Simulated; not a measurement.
CH$_{3}$BrSn (SMILES [CH3][Sn][Br])

The calculation's input:

```
crystal:
  periodic: [false, false, false]
  atoms:
    - {symbol: C, position_ang: [-0.419509, 0.471768, -0.315946]}
    - {symbol: Sn, position_ang: [0.255224, -0.261718, 1.621147]}
    - {symbol: Br, position_ang: [1.776560, -2.031169, 0.627021]}
    - {symbol: H, position_ang: [-0.870251, -0.350999, -0.877527]}
    - {symbol: H, position_ang: [0.443760, 0.825443, -0.886631]}
    - {symbol: H, position_ang: [-1.143583, 1.282677, -0.214263]}
basis:
  gaussian: {orbitals: def2-TZVPP}
hamiltonian: {xc: pbe0, dispersion: d4}
output: {orbitals: {seedname: orbitals}}
```

Launched as:

```sh
dft run in.yaml --threads 2 --pin off --events-out ev --progress --plain --max-ram 32768MiB --backend cpu
```

Geometry: PBE0-D4/def2-TZVP; core potentials replace the inner electrons of Sn.

All numbers below come from RKS PBE0-D4/def2-TZVPP.

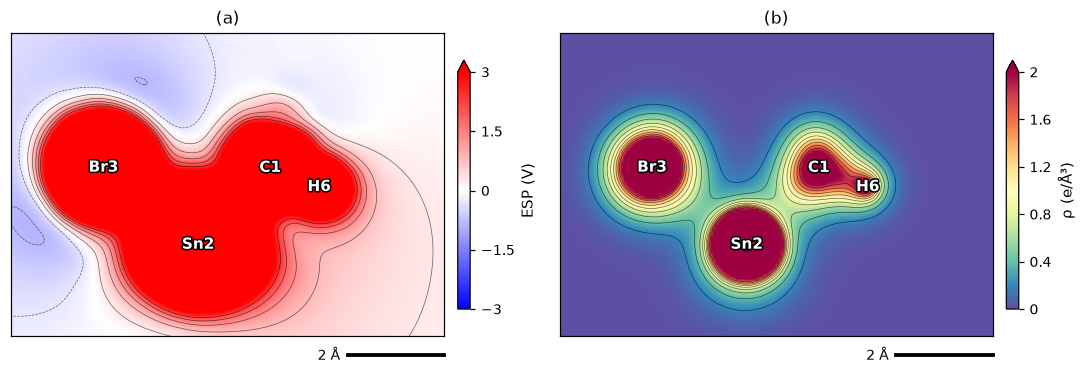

Figure 1. (a) molecular electrostatic potential; (b) electron density on the plane of atoms Sn2, C1 and H6.

Question: What do the fields say about this system?

Answer:
- The section cuts through C, Sn, Br and H sites.
- C–Sn (2.18 Å): ρ at the midpoint is about 0.68 e/Å³.
- Sn–Br (2.54 Å): ρ at the midpoint is about 0.49 e/Å³.
- C–H (1.09 Å): the density is about 1.9 e/Å³ at the midpoint.
- In this plane, outside the dense part of the molecule, the potential is most negative (−0.9 V) near Br3.

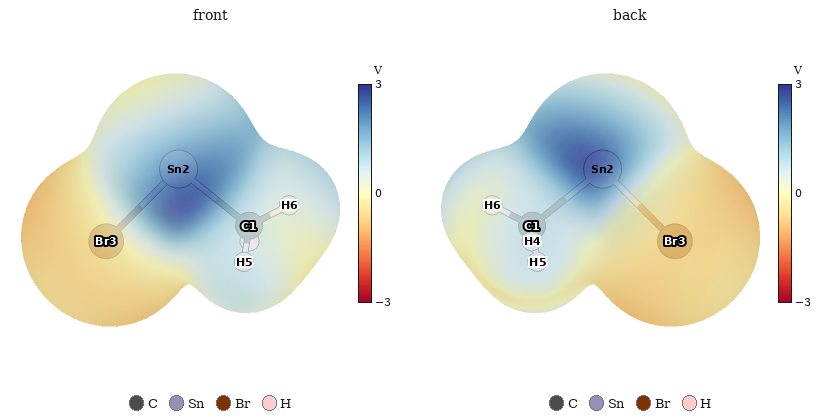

Figure 2. The molecular electrostatic potential painted on the density surface at 0.002 e/bohr³, seen from the front and from behind; red is negative and blue positive.

Question: Where is the surface potential most negative and most positive?

Answer: The most negative region (about −0.9 V, or −21 kcal/mol for a unit charge) lies over Br3, the most positive (about +2.7 V, or +62 kcal/mol for a unit charge) over Sn2.

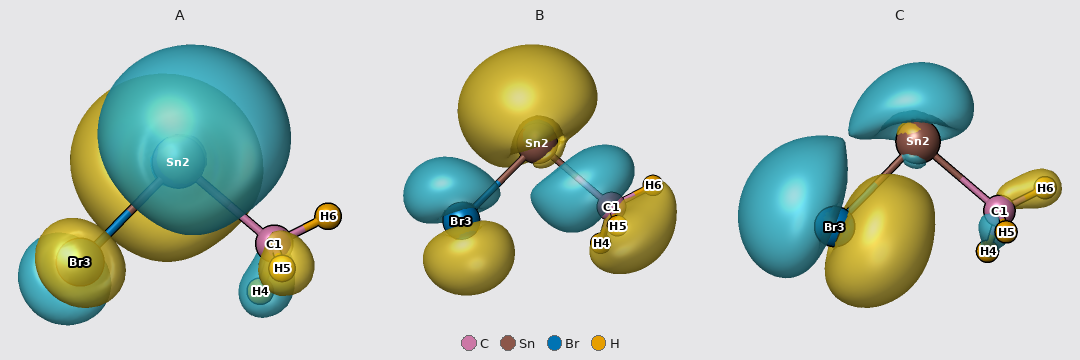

Figure 3. Three frontier orbitals at ±0.08 Å⁻³ᐟ² (yellow and cyan are the two phases), in no order.

Question: Which picture is the HOMO−1, the HOMO and the LUMO?

Answer: C is the HOMO−1 (−8.13 eV). It lies mainly on Br3 (about 80 %) and Sn2 (about 15 %); largely a lone pair of Br3. B is the HOMO (−6.66 eV). It lies mainly on Sn2 (about 50 %), C1 (about 25 %) and Br3 (about 20 %). A is the LUMO (−2.79 eV). By Hirshfeld shares it lies mainly on Sn2 (about 85 %) and Br3 (about 10 %).

Question: What is the HOMO–LUMO gap?

Answer: 3.87 eV between the orbital energies.

A run of the PBE0-D4/def2-TZVPP single point behind this (6 atoms in its input) needed 1.6 s of wall time on 2 threads (processor not recorded). The program was a development build.
